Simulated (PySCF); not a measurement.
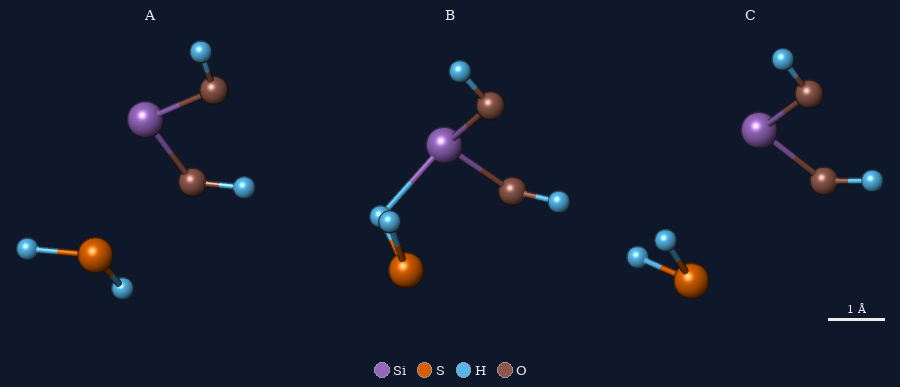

3 geometries from one relaxation of SiH$_{4}$SO$_{2}$ (started from a transition state, displaced along its imaginary mode), in shuffled order. A ball-and-stick model, seen from a free direction.

Theory: RKS PBE0-D4/def2-TZVP, density fitting in PySCF. 

**Order the frames from highest to lowest energy.**

B, C, A. They are steps 0, 15, 73, at +16.0 kcal/mol, +0.99 kcal/mol relative to the last. The energy falls by 16.0 kcal/mol in 73 geometry steps. The largest moves after the best rigid fit, 1.54 Å, are those of H atoms. By element the largest moves are H 1.54 Å, S 0.76 Å, O 0.53 Å, Si 0.48 Å. Some distances before and after: H–Si 1.824 → 3.177 Å, S–Si 2.729 → 3.232 Å, H–S 1.406 → 1.342 Å, O–Si 1.696 → 1.667 Å. Among the angles between lasting bonds that change: H–S–H 85.2° → 92.3°, Si–O–H 121.0° → 115.9°, O–Si–O 102.0° → 98.4°.

The PBE0-D4/def2-TZVP run behind this (8 atoms in its input) took 20 min of wall time on 4 threads of Intel Xeon at 2.5 GHz. The host was shared with other jobs, which can slow a run.
